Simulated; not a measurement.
## F-CC-F chair monolayer in a perpendicular field

Wanted: the out-of-plane response of the F-CC-F chair monolayer. A positive field points along +c.

Main program and level: unnamed code; plane-wave DFT, PBE-D3(BJ), built-in PAW.

## (1) The structure

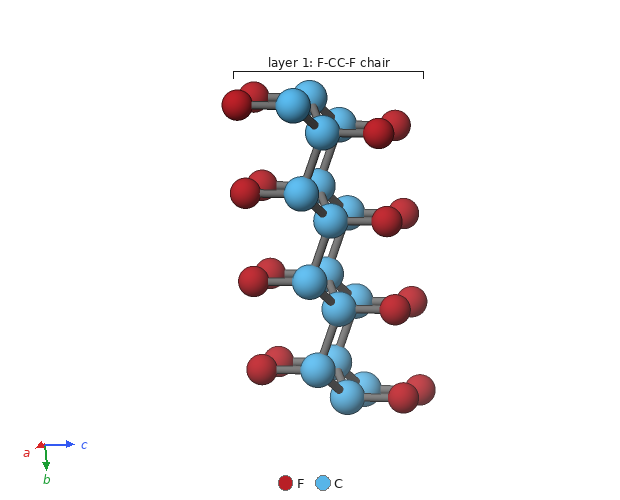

Start, viewed from the side, with the c axis across the page; fluorine red, carbon blue. 2×4×1 cells are drawn.

The cell holds 4 atoms: 2 F and 2 C. Its edges and angles: a = 2.508 Å, b = 2.508 Å, c = 37.367 Å, α = 90.0°, β = 90.0°, γ = 120.0°. Vacuum lies along c.

## (2) Relaxation

The starting cell is a guess, so the in-plane lattice and the atoms are relaxed first, with the slab cut off from its images along the normal.

The input, input.yaml:

```yaml
crystal:
  lattice:
    - [2.508, 0.0, 0.0]
    - [-1.254, 2.1719917127, 0.0]
    - [0.0, 0.0, 37.3666666664]
  atoms:
    - { symbol: F, position: [0.6666666667, 0.3333333333, 0.4576271186] }
    - { symbol: C, position: [0.6666666667, 0.3333333333, 0.493220339] }
    - { symbol: C, position: [0.3333333333, 0.6666666667, 0.506779661] }
    - { symbol: F, position: [0.3333333333, 0.6666666667, 0.5423728814] }
  periodic: [true, true, false]
kpoints:
  mp_grid: { grid: [18, 18, 1] }
hamiltonian:
  xc: pbe
  dispersion: d3bj
scf:
  occupations: { method: fermi_dirac, width: 0.05 }
  convergence: { dr2_threshold: 1.0e-09 }
relax:
  f_tol: 0.004
  max_steps: 90
  cell: {}
output:
  write_potential: true
  write_density: true
  volumetric_format: npy
```

Run with:

```console
$ dft run input.yaml --threads 2 --pin off --max-ram 3072MiB --backend cpu --events-out ev --progress --plain --runs-dir out
```

Numbers of over 12 decimals in the logs are rounded to 6 here.

The log of the run:

```text
Warning: relax.cell: scf.convergence.dr2_threshold = 1e-9 eV is looser than the 2.30732254333e-10 eV advised for a relaxation that steers and ends on the stress (1e-10 eV for each atom of the cell: 4, times the square of relax.cell.stress_2d_tol = 0.05 N/m over 13.2 Å (the atoms' height at the walk's start and 5 Å past either face), 3.797e-2 GPa, over a crystal's default 0.05). What an SCF threshold leaves in a stress goes as its square root, and in the free energy as the threshold itself, and one threshold admits the most on a small cell: [figures from the program's tests cut] Set scf.convergence.dr2_threshold to 2.30732254333e-10 eV or tighter. [rest of the remark cut]
Engine: dft, x86_64-unknown-linux-gnu
Pseudopotentials: kind: paw
Pseudopotential: F, paw, valence charge 7, recommended cutoff 420 eV (normal), F.paw
Pseudopotential: C, paw, valence charge 4, recommended cutoff 420 eV (normal), C.paw
Functional definition: PBE
  parameter kappa = 0.804
  parameter beta = 0.066725
  exchange = pbe_x(kappa = kappa, mu = beta*pi^2/3)
  correlation = pbe_c(beta = beta)
Crystal: 4 atoms, lattice volume = 203.550 Å³
Basis set: ecut = 420 eV, 3983 PW (Γ), exchange–correlation on 36×36×500 points (8 copies of the dense FFT grid, shifted against one another)
Bands: 15, of which v1, the nominal top of the filled ones, is band 11 counted from 1 (10 counted from 0)
Symmetry: 12 space group operations
Space group: P-3m1 (ITA 164), of the structure as read, at distance tolerance 5.9e-5 Å
k-points: 37 of 324
Non-local potential: F, projectors of the file, l = 0: 2, l = 1: 2, l = 2: 1
Non-local potential: C, projectors of the file, l = 0: 2, l = 1: 2, l = 2: 1
PAW form: soft (Blöchl's): semilocal exchange-correlation on the pseudo side does not see the compensation charge
PAW one-centre angular grid: F, 110 points (default); XC on 64 Gauss nodes
PAW one-centre angular grid: C, 110 points (default); XC on 64 Gauss nodes
Initial density: superposition of atomic densities (neutral atoms: chi_scale 0, normalization atom), corrected by the library's trained network
Initial wavefunctions: pseudopotential atomic-orbital guess
Functional: x = pbe(κ = 0.804, μ = 0.219515), c = pbe(β = 0.066725)
SCF iter   1: F=—  HF=-2116.414216 eV  |F-HF|=—  |Δ(HF+E_count)|=         —  Δρ=3.70e-3  dr2=1.25e-2  ethr=1.77e-3  ⟨swp⟩=11.9  Hψ=5182  notcnv=0
preconditioner: auto → Resta (q_TF=auto, 1.883 Å⁻¹)  ε∞=1.4  [insulator: Δε(μ)=3.285 eV  Ē_g=19.249 eV  σ=0.050 eV  W_gap=1.00  n_scr=22 (ndim 8)  ℏωp=12.2 eV  f_vac=0.836  D(μ)=0.00/eV (n_scr^D=0)  ε∞_Penn≈1.4  vacuum switching on, ρ_ref=2.7e-2 e/Å³]
SCF iter   2: F=—  HF=-2116.412865 eV  |F-HF|=—  |Δ(HF+E_count)|=   1.35e-3  Δρ=1.84e-3  dr2=2.83e-3  ethr=5.68e-5  ⟨swp⟩=4.3  Hψ=1755  notcnv=0  defer=3
SCF iter   3: F=—  HF=-2116.413128 eV  |F-HF|=—  |Δ(HF+E_count)|=   2.63e-4  Δρ=7.13e-4  dr2=5.68e-4  ethr=1.29e-5  ⟨swp⟩=3.2  Hψ=1203  notcnv=0
SCF iter   4: F=—  HF=-2116.413624 eV  |F-HF|=—  |Δ(HF+E_count)|=   4.96e-4  Δρ=6.62e-5  dr2=4.38e-6  ethr=2.58e-6  ⟨swp⟩=5.2  Hψ=1537  notcnv=0
SCF iter   5: F=—  HF=-2116.413584 eV  |F-HF|=—  |Δ(HF+E_count)|=   4.04e-5  Δρ=1.87e-5  dr2=4.29e-7  ethr=1.99e-8  ⟨swp⟩=3.7  Hψ=1731  notcnv=0
SCF iter   6: F=—  HF=-2116.413520 eV  |F-HF|=—  |Δ(HF+E_count)|=   6.38e-5  Δρ=4.76e-6  dr2=2.12e-8  ethr=1.95e-9  ⟨swp⟩=2.7  Hψ=1104  notcnv=0
SCF iter   7: F=-2116.413520 eV  HF=-2116.413520 eV  |F-HF|=2.55e-10  |Δ(HF+E_count)|=   6.97e-8  Δρ=4.00e-7  dr2=1.55e-10  ethr=4.55e-12  ⟨swp⟩=10.2  Hψ=5177  notcnv=0
SCF 1 converged in 7 iterations: F = -2116.413520 eV  dr2 = 1.55e-10
  greatest PAW one-centre occupation: 0.935 electrons in one spin orbital (limit 2), on the F atom at site 3 (counted from 0), in its partial waves of l = 0
relax step   1: F+E_penalty+E_count = -2116.41352003 eV  Δ(F+E_penalty+E_count) = +0.000e0 eV  max|allowed force component| = 1.756e0 eV/Å  Δτ_max = 0.0000 Å  P = +11.178 N/m  Ω = 203.550 Å³  fix = [c, alpha, beta]  reactions: c +0.000 N/m  (7 SCF iters, accepted)
Crystal: 4 atoms, lattice volume = 211.927 Å³
Basis set: ecut = 420 eV, 4247 PW (Γ), exchange–correlation on 36×36×500 points (8 copies of the dense FFT grid, shifted against one another)
Initial density: handed on by an earlier stage of this run
Initial wavefunctions: those handed on with the density
iter 1 solved again at ethr=1.66e-4 eV; its pass at ethr=3.10e-3 eV (dr2=3.66e-2 eV) is discarded
SCF iter   1: F=—  HF=-2116.567642 eV  |F-HF|=—  |Δ(HF+E_count)|=         —  Δρ=5.06e-3  dr2=3.70e-2  ethr=1.66e-4  ⟨swp⟩=3.0  Hψ=4681  notcnv=0  defer=3
preconditioner: auto → Resta (q_TF=auto, 1.870 Å⁻¹)  ε∞=1.4  [insulator: Δε(μ)=3.182 eV  Ē_g=18.772 eV  σ=0.050 eV  W_gap=1.00  n_scr=22 (ndim 8)  ℏωp=12.0 eV  f_vac=0.839  D(μ)=0.00/eV (n_scr^D=0)  ε∞_Penn≈1.4  vacuum switching on, ρ_ref=2.6e-2 e/Å³]
SCF iter   2: F=—  HF=-2116.557206 eV  |F-HF|=—  |Δ(HF+E_count)|=   1.04e-2  Δρ=2.16e-3  dr2=3.75e-3  ethr=1.66e-4  ⟨swp⟩=4.2  Hψ=1250  notcnv=0  defer=3
SCF iter   3: F=—  HF=-2116.557195 eV  |F-HF|=—  |Δ(HF+E_count)|=   1.06e-5  Δρ=9.45e-4  dr2=8.41e-4  ethr=1.70e-5  ⟨swp⟩=2.9  Hψ=1336  notcnv=0
SCF iter   4: F=—  HF=-2116.557104 eV  |F-HF|=—  |Δ(HF+E_count)|=   9.11e-5  Δρ=2.91e-4  dr2=6.77e-5  ethr=3.82e-6  ⟨swp⟩=3.2  Hψ=1187  notcnv=0
SCF iter   5: F=—  HF=-2116.557152 eV  |F-HF|=—  |Δ(HF+E_count)|=   4.82e-5  Δρ=6.15e-5  dr2=2.25e-6  ethr=3.08e-7  ⟨swp⟩=3.1  Hψ=1240  notcnv=0
SCF iter   6: F=—  HF=-2116.557086 eV  |F-HF|=—  |Δ(HF+E_count)|=   6.63e-5  Δρ=7.23e-6  dr2=6.71e-8  ethr=1.02e-8  ⟨swp⟩=3.1  Hψ=1237  notcnv=0
SCF iter   7: F=-2116.557086 eV  HF=-2116.557086 eV  |F-HF|=7.32e-11  |Δ(HF+E_count)|=   4.54e-8  Δρ=7.19e-7  dr2=6.76e-10  ethr=4.55e-12  ⟨swp⟩=10.4  Hψ=5244  notcnv=0
SCF 2 converged in 7 iterations: F = -2116.557086 eV  dr2 = 6.76e-10
  greatest PAW one-centre occupation: 0.934 electrons in one spin orbital (limit 2), on the F atom at site 3 (counted from 0), in its partial waves of l = 0
relax step   2: F+E_penalty+E_count = -2116.55708612 eV  Δ(F+E_penalty+E_count) = -1.436e-1 eV  max|allowed force component| = 8.167e-1 eV/Å  Δτ_max = 0.0160 Å  P = +3.895 N/m  Ω = 211.927 Å³  energy of the carried Pulay correction = -1.066e-2 eV  fix = [c, alpha, beta]  reactions: c +0.000 N/m  (7 SCF iters, accepted)
Crystal: 4 atoms, lattice volume = 216.272 Å³
Basis set: ecut = 420 eV, 4343 PW (Γ), exchange–correlation on 36×36×500 points (8 copies of the dense FFT grid, shifted against one another)
iter 1 solved again at ethr=7.81e-5 eV; its pass at ethr=3.10e-3 eV (dr2=1.72e-2 eV) is discarded
[...]
relax step   4: F+E_penalty+E_count = -2116.58190597 eV  Δ(F+E_penalty+E_count) = +6.113e-4 eV  max|allowed force component| = 2.851e-2 eV/Å  Δτ_max = 0.0027 Å  P = -0.142 N/m  Ω = 217.129 Å³  energy of the carried Pulay correction = -1.706e-2 eV  fix = [c, alpha, beta]  reactions: c -0.000 N/m  (7 SCF iters, accepted)
[...]
relax step   5: F+E_penalty+E_count = -2116.58231316 eV  Δ(F+E_penalty+E_count) = -4.072e-4 eV  max|allowed force component| = 2.496e-2 eV/Å  Δτ_max = 0.0012 Å  P = +0.057 N/m  Ω = 216.839 Å³  energy of the carried Pulay correction = -1.671e-2 eV  fix = [c, alpha, beta]  reactions: c +0.000 N/m  (5 SCF iters, accepted)
[...]
relax step   6: F+E_penalty+E_count = -2116.58223427 eV  Δ(F+E_penalty+E_count) = +7.889e-5 eV  max|allowed force component| = 2.927e-4 eV/Å  Δτ_max = 0.0003 Å  P = +0.001 N/m  Ω = 216.915 Å³  energy of the carried Pulay correction = -1.680e-2 eV  fix = [c, alpha, beta]  reactions: c +0.000 N/m  (5 SCF iters, accepted)
[...]
relax step   7: F+E_penalty+E_count = -2116.60893893 eV  Δ(F+E_penalty+E_count) = -2.670e-2 eV  max|allowed force component| = 6.350e-3 eV/Å  Δτ_max = 0.0000 Å  P = +0.959 N/m  Ω = 216.915 Å³  fix = [c, alpha, beta]  reactions: c +0.000 N/m  stress off target by 9.59e-1 N/m on what of the cell is left free  SCF on the basis re-selected at this cell (its energy is not comparable with the rows above)  (6 SCF iters)
[...]
relax step   8: F+E_penalty+E_count = -2116.60846470 eV  Δ(F+E_penalty+E_count) = +4.742e-4 eV  max|allowed force component| = 9.070e-4 eV/Å  Δτ_max = 0.0001 Å  P = +0.108 N/m  Ω = 218.250 Å³  energy of the carried Pulay correction = -1.658e-3 eV  fix = [c, alpha, beta]  reactions: c +0.000 N/m  (6 SCF iters, accepted)
[...]
relax step   9: F+E_penalty+E_count = -2116.60824959 eV  Δ(F+E_penalty+E_count) = +2.151e-4 eV  max|allowed force component| = 9.245e-4 eV/Å  Δτ_max = 0.0001 Å  P = -0.004 N/m  Ω = 218.430 Å³  energy of the carried Pulay correction = -1.889e-3 eV  fix = [c, alpha, beta]  reactions: c -0.000 N/m  (5 SCF iters, accepted)
iter 1 solved again at ethr=1.97e-7 eV; its pass at ethr=3.10e-3 eV (dr2=4.34e-5 eV) is discarded
SCF iter   1: F=—  HF=-2116.609868 eV  |F-HF|=—  |Δ(HF+E_count)|=         —  Δρ=4.46e-5  dr2=5.44e-7  ethr=1.97e-7  ⟨swp⟩=5.4  Hψ=7344  notcnv=0
preconditioner: auto → Resta (q_TF=auto, 1.861 Å⁻¹)  ε∞=1.4  [insulator: Δε(μ)=3.204 eV  Ē_g=18.343 eV  σ=0.050 eV  W_gap=1.00  n_scr=22 (ndim 8)  ℏωp=11.8 eV  f_vac=0.838  D(μ)=0.00/eV (n_scr^D=0)  ε∞_Penn≈1.4  vacuum switching on, ρ_ref=2.4e-2 e/Å³]
SCF iter   2: F=—  HF=-2116.610077 eV  |F-HF|=—  |Δ(HF+E_count)|=   2.09e-4  Δρ=1.98e-5  dr2=1.40e-7  ethr=2.47e-9  ⟨swp⟩=3.2  Hψ=1273  notcnv=0
SCF iter   3: F=—  HF=-2116.610138 eV  |F-HF|=—  |Δ(HF+E_count)|=   6.10e-5  Δρ=8.35e-6  dr2=4.47e-8  ethr=6.35e-10  ⟨swp⟩=3.4  Hψ=1268  notcnv=0
SCF iter   4: F=—  HF=-2116.610153 eV  |F-HF|=—  |Δ(HF+E_count)|=   1.54e-5  Δρ=1.33e-6  dr2=1.09e-9  ethr=2.03e-10  ⟨swp⟩=3.1  Hψ=1213  notcnv=0
iter 5 met the thresholds in force, and the SCF goes on: an eigenvalue changes by 2.71 meV, over its tolerance of 1.00 meV (output.eigenvalues, Limitations)
SCF iter   5: F=-2116.610155 eV  HF=-2116.610155 eV  |F-HF|=3.92e-8  |Δ(HF+E_count)|=   1.41e-6  Δρ=1.53e-7  dr2=1.04e-11  ethr=4.55e-12  ⟨swp⟩=19.2  Hψ=5278  notcnv=0
SCF iter   6: F=-2116.610155 eV  HF=-2116.610155 eV  |F-HF|=7.73e-12  |Δ(HF+E_count)|=   3.90e-8  Δρ=2.58e-8  dr2=3.22e-13  ethr=1.00e-12  ⟨swp⟩=8.1  Hψ=3472  notcnv=0
SCF 10 converged in 6 iterations: F = -2116.610155 eV  dr2 = 3.22e-13
relax step  10: F+E_penalty+E_count = -2116.61015490 eV  Δ(F+E_penalty+E_count) = -1.905e-3 eV  max|allowed force component| = 1.369e-3 eV/Å  Δτ_max = 0.0000 Å  P = +0.023 N/m  Ω = 218.430 Å³  fix = [c, alpha, beta]  reactions: c +0.000 N/m  stress off target by 2.32e-2 N/m on what of the cell is left free  SCF on the basis re-selected at this cell (its energy is not comparable with the rows above)  (6 SCF iters)
basis re-selected at this cell: Δ(F+E_penalty+E_count) = -1.905e-3 eV, ΔP = +0.027 N/m vs the last step (what re-selecting the basis moved, of the pressure what is left beyond the Pulay correction that the steps carried, after the strain that the cell walked since its last selection, with what the two solves' SCF thresholds leave and, on support functions, any second-order correction that the steps lacked; it is no m [...]
WARN: The output density's exchange-correlation potential varies sharply where the density is thin. Do not read a vacuum level from v_tot or v_xc, or from such a field of the output density. On a cell that repeats whose density bears no net charge and no dipole along the vacuum's axis use v_es (v_loc + v_h of the components); under efield.dipole_correction with no amplitude use v_es + v_field, which holds any externa [...]
SCF converged after 6 iterations
an eigenvalue changed by more than its tolerance at an iteration that met the thresholds in force, so the SCF went on 1 time: the last check found none over its tolerance
Free energy (F): -2116.610155 eV
Harris-Foulkes:  -2116.610155 eV  (|F-HF|=7.73e-12)
Internal energy: -2116.610155 eV  (E = F + TS)
E sigma→0 (E₀):  -2116.610155 eV
Fermi energy:    -6.065522 eV
--- Per-component energies (eV) ---
  E_band       = -382.202068
  E_kinetic    = 591.489069
  E_local      = -59562.117355  (includes V_loc(G=0)·N_el)
  E_nonlocal   = 199.519362
  E_hartree    = 29427.539458
  E_xc         = -254.074562
  E_vxc        = -321.672809  (∫ρ·V_xc dr)
  E_paw        = -598.728885  (= ΣΔE_a)
  E_vpaw       = -144.503380  (= ΣTr[D̂ρ^β])
  E_aug_tail   = 0.004120  (compensation charges beyond the density's cutoff)
  E_ewald      = 28080.055117
  E_disp       = -0.296480  (pairwise vdW)
  E_smearing   = -0.000000  (= −TS)
  E_closure    = 0.000000  (closes the sum)
  Σ components = -2116.610155   (vs F -2116.610155, Δ=0.00e0)
--- Forces (eV/Å), atoms counted from 1 ---
  atom   1  F      0.00000000     0.00000000    -0.00046266
  atom   2  C      0.00000000    -0.00000000    -0.00136881
  atom   3  C     -0.00000000     0.00000000     0.00136881
  atom   4  F      0.00000000    -0.00000000     0.00046266
  max |Σ_I F_I| component: 3.70e-17 eV/Å
--- 2D stress c σ (N/m, compression-positive) ---
        0.023159      -0.000000      -0.000000
       -0.000000       0.023159       0.000000
       -0.000000       0.000000       0.000000
  P = ½ c Tr σ = 0.0232 N/m
--- Band table (eV; the first three rows and the last of 37) ---
  k-point 0: bands = [... 7 lower, -10.7984, -10.7984, -7.6941, -7.6941, -4.4907, -0.2932, -0.2912, -0.2912]
  k-point 1: bands = [... 7 lower, -10.8534, -10.8096, -7.9142, -7.7716, -4.3122, -0.2995, -0.1693, -0.0818]
  k-point 2: bands = [... 7 lower, -11.0119, -10.8442, -8.4536, -7.9705, -3.8979, -0.2454 (-0.2453°), 0.0873, 0.2486]
  k-point 36: bands = [... 7 lower, -12.7347, -11.3634, -11.3634, -10.6951, 1.2578, 1.2578, 3.2844, 4.8211]
  ° read free of the cell's end (the report's vacuum.weakly_bound_levels)
--- Relaxed structure (8 steps of the walk, 8 accepted, 2 SCFs on fresh bases) ---
  F+E_penalty+E_count = -2116.61015490 eV   max|allowed force component| = 1.369e-3 eV/Å   (the final SCF, on the basis selected at the relaxed cell)
  cell:  # Å, volume = 218.4303 Å³
    - [2.598059, 0.0, 0]
    - [-1.299029, 2.249985, 0]
    - [0, 0, 37.3666666664]
  atoms:
    - { symbol: F, position: [0.666667, 0.333333, 0.456711] }
    - { symbol: C, position: [0.666667, 0.333333, 0.493414] }
    - { symbol: C, position: [0.333333, 0.666667, 0.506586] }
    - { symbol: F, position: [0.333333, 0.666667, 0.543289] }
```

Run time: 87 s. Hardware: 2 threads of Intel Xeon at 2.50GHz (Skylake/Cascade Lake), shared host; peak memory 0.53 GiB; 2.7 min of CPU time.

The steps of the relaxation:

```tsv
step	energy less that of the first step (eV)	largest force component (eV/Å)	volume (Å³)
1	0.0000	1.7563	203.55
2	-0.1436	0.8167	211.93
3	-0.1690	0.1275	216.27
4	-0.1684	0.0285	217.13
5	-0.1688	0.0250	216.84
6	-0.1687	0.0003	216.91
7*	-0.1954	0.0063	216.91
8	-0.1949	0.0009	218.25
9	-0.1947	0.0009	218.43
10*	-0.1966	0.0014	218.43
```

Relaxation steps marked * repeat the geometry before them on a plane-wave basis chosen anew for their cell, so energy and pressure can jump there.

The run keeps the 12 symmetry operations that it works with, so distortions that break them were not tested.

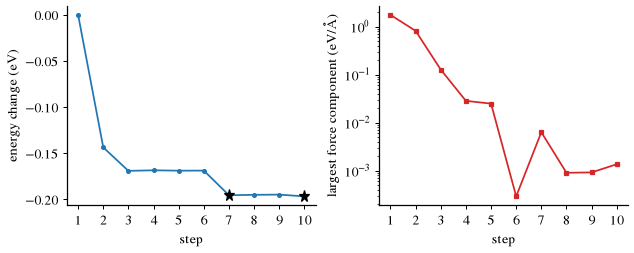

Energy and largest force along the relaxation. Stars mark steps on a basis chosen anew.

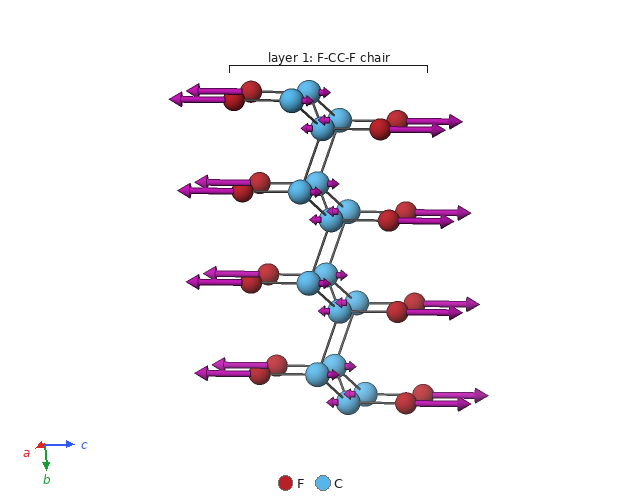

Displacements in the relaxation, exaggerated, measured against the changing cell; the longest in the cell stands for 0.03 Å. 2×4×1 cells are drawn.

```tsv
cell as run	before	after	change
a (Å)	2.508	2.598	+3.6 %
b (Å)	2.508	2.598	+3.6 %
```

The atoms that moved most (Å, along periodic axes as changes of fractional coordinates times the final cell, across vacuum about the mean position):

```tsv
atom	dx	dy	dz	length
F4	0.000	0.000	0.034	0.034
F1	0.000	0.000	-0.034	0.034
C3	0.000	0.000	-0.007	0.007
C2	0.000	0.000	0.007	0.007
```

The relaxed structure:

```cif
data_structure
_symmetry_space_group_name_H-M 'P 1'
_symmetry_Int_Tables_number 1
_cell_length_a 2.5981
_cell_length_b 2.5981
_cell_length_c 37.3667
_cell_angle_alpha 90.000
_cell_angle_beta 90.000
_cell_angle_gamma 120.000
_cell_volume 218.43
loop_
_atom_site_label
_atom_site_type_symbol
_atom_site_fract_x
_atom_site_fract_y
_atom_site_fract_z
_atom_site_occupancy
F1 F 0.66667 0.33333 0.45671 1
C2 C 0.66667 0.33333 0.49341 1
C3 C 0.33333 0.66667 0.50659 1
F4 F 0.33333 0.66667 0.54329 1
```

Numbers from this step:

* gap on the k-mesh: 3.203 eV

The lattice constant a goes from 2.508 to 2.598 Å.

[end of part 1 of 2]

[Logs are printed without paths, hosts, clocks, repeated set-up lines and the standing remarks that a program may print on its own settings, such as how far it seeks lower states.]

[Hosts, paths, dates, database ids (printed as entryN), source tags and the programs' standing remarks are cut or masked in the printed files.]

[Maps of the electrostatic potential energy from the program leave out the sawtooth potential of an applied field or a dipole correction, so their vacuum need not be flat; planar profiles and work functions include it.]
